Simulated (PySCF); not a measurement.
# CH2N: EPR calculation

- system: CH2N, multiplicity 2
- method: UKS B3LYP, pcH-1 on C H N, non-relativistic, mean-field spin-orbit, GIAO (PySCF 2.14.0)

It belongs to a series of runs on one base structure; here: H removed from sp2 C.

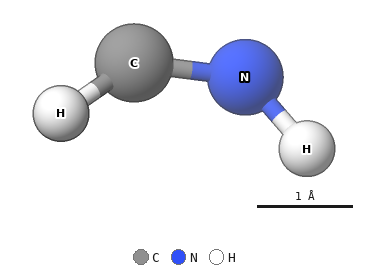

The input geometry (ball-and-stick view, seen at a tilt). Bond lengths as drawn: C–H 1.08 Å, C–N 1.21 Å and H–N 1.02 Å.

## Input file
```
{"job": {"kind": "epr", "basis": "pcH-1"}, "charge": 0, "multiplicity": 2}
C      0.584108     0.358285     0.061640
N     -0.602155     0.392896    -0.173524
H      1.326222    -0.390584     0.301871
H     -1.297942    -0.355823    -0.212841
```

The first line tells a small driver script what to run in PySCF; the rest is the geometry in Å.

Hardware: 1 CPU thread, shared host.

Launched with:
```bash
OMP_NUM_THREADS=1 python <driver script> task.json out
```

## What the program printed
```
UKS, coarse grid
  cycle   1  E = -93.94947251  |g| = 2.00e-01
  cycle   2  E = -93.92192671  |g| = 3.30e-01
  cycle   3  E = -93.96594131  |g| = 7.86e-02
  cycle   4  E = -93.96881130  |g| = 1.62e-02
  cycle   5  E = -93.96896973  |g| = 3.21e-03
  cycle   6  E = -93.96898094  |g| = 1.13e-03
  cycle   7  E = -93.96898391  |g| = 4.53e-04
UKS, final grid
  cycle   1  E = -93.96897416  |g| = 3.94e-04
  cycle   2  E = -93.96897414  |g| = 7.57e-04
  cycle   3  E = -93.96897440  |g| = 1.35e-04
  cycle   4  E = -93.96897447  |g| = 9.75e-05
  cycle   5  E = -93.96897448  |g| = 7.30e-06
  cycle   6  E = -93.96897448  |g| = 2.56e-06
internal stability: stable
E = -93.96897448 Eh   <S^2> = 0.7536 (exact 0.7500)
g shifts (ppm)      1          2          3
  rmc          -169       -169       -169
  gc             20         29        -31
  oz_so       -3046         46        911
  total       -3194        -93        711
hyperfine (MHz)  atom isotope    a_iso     a_fc   dipolar eigenvalues
    0   13C     467.04     467.04    -53.90    -46.17    100.07
    1   14N     121.13     121.13    -11.56     -6.99     18.55
    2    1H     211.23     211.23    -20.64     -5.18     25.82
    3    1H     237.02     237.02    -10.19     -5.06     15.25
```

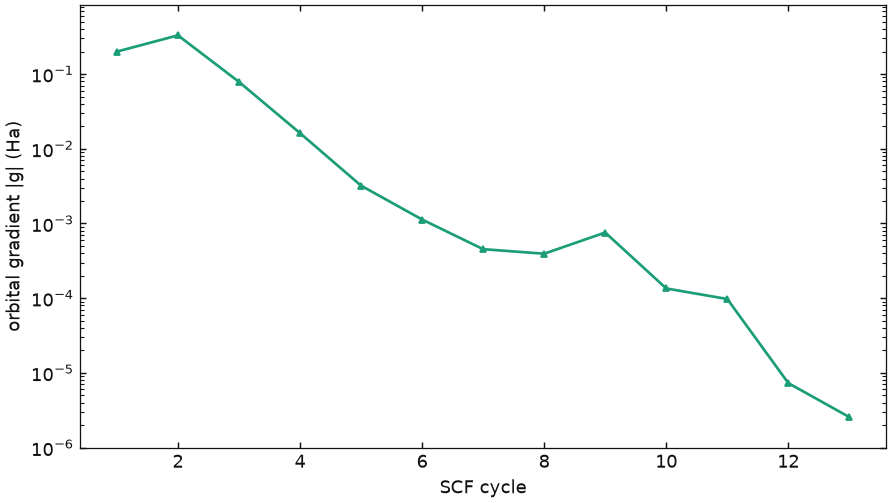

Convergence of the self-consistent field: orbital gradient |g| against the SCF cycle. All cycles printed in the log are drawn one after another.

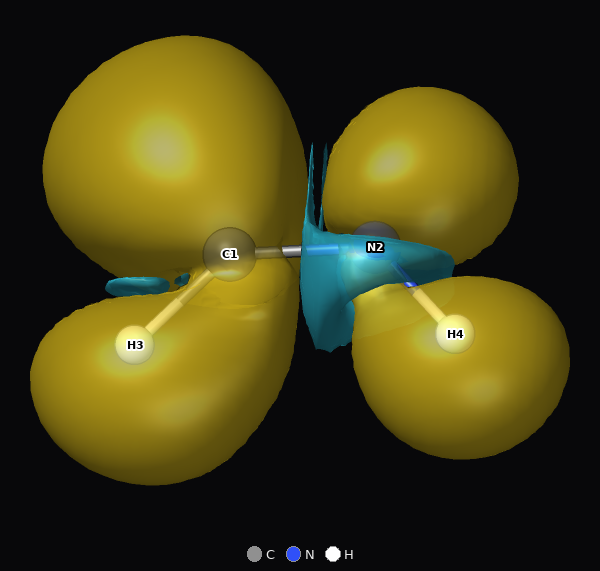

Isosurfaces of the spin density at +0.008 (yellow) and −0.008 e/Å³ (cyan), seen at a tilt. The unpaired spin (1 electron) lies mostly on C1 (about 0.6), N2 (about 0.2), H3 (about 0.1) and H4 (about 0.1), in electrons by Hirshfeld's partition.

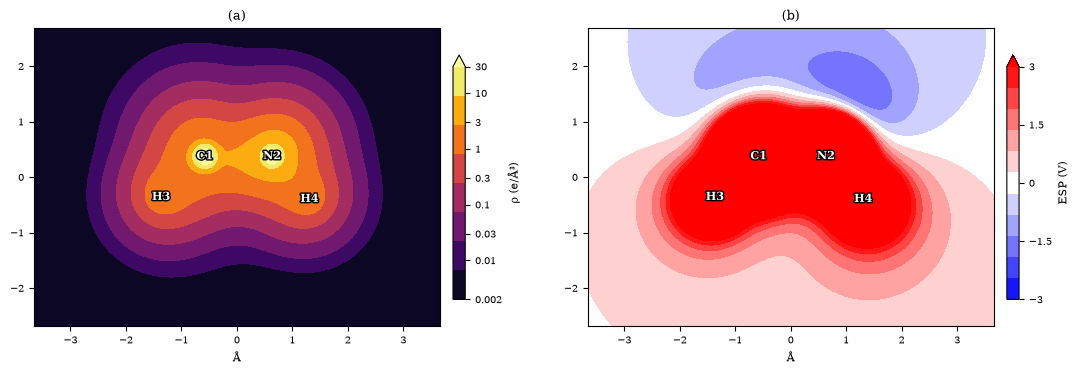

(a) electron density; (b) electrostatic potential on the molecular plane. The section cuts through C, N and H sites. N–H (1.02 Å): ρ is about 2.8 e/Å³ halfway, with its minimum of 2.2 e/Å³ about 0.8 Å from N. C–H (1.08 Å): ρ at the midpoint is about 2 e/Å³.

## Key numbers

- outcome: converged
- total energy: −93.968974 hartree
- ⟨S²⟩: 0.754
- isotropic g: 2.0015
- wall time: 4 s
- peak memory: 0.24 GiB

Hardware used: one thread of Arm Neoverse V1. The machine was shared with other jobs.
